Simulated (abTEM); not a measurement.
# ScCu: tilting the beam through the 100 reflection

ScCu (space group Pm3̄m, No. 221), a = 3.262 Å. A beam of 200 keV electrons is tilted in steps through the Bragg condition of 100 (1.0 on the axis, a tilt of 3.84 mrad), in a multislice simulation (abTEM) with the atoms at rest. It is also turned 55 mrad off the zone axis [001], so that at the Bragg condition 75 % or more of the intensity stays in the row of reflections through the direct beam and 100.

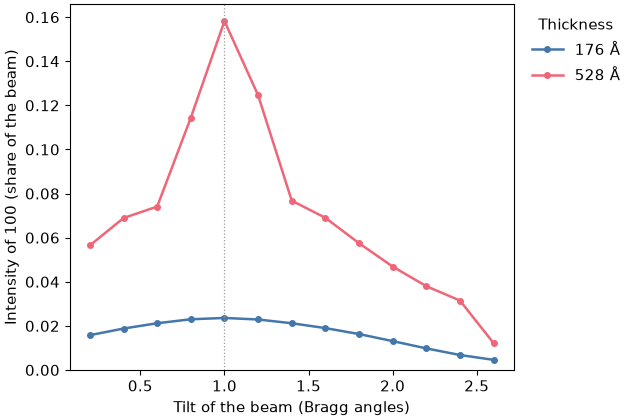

Behind 176 Å the curve is a single broad hump of 2.4 %. Behind 528 Å the highest value shown is 16 %, at the Bragg condition. The potential includes the change by bonding. With free atoms alone the curve for 528 Å would differ by up to 9 % of its highest value; such differences let electron diffraction measure bonding. The run says nothing on whether this crystal structure is the stable one.

Cost of the run (abTEM, rocking curves, ScCu): 16 s of wall time on 1 thread of Arm Neoverse V2, shared host.
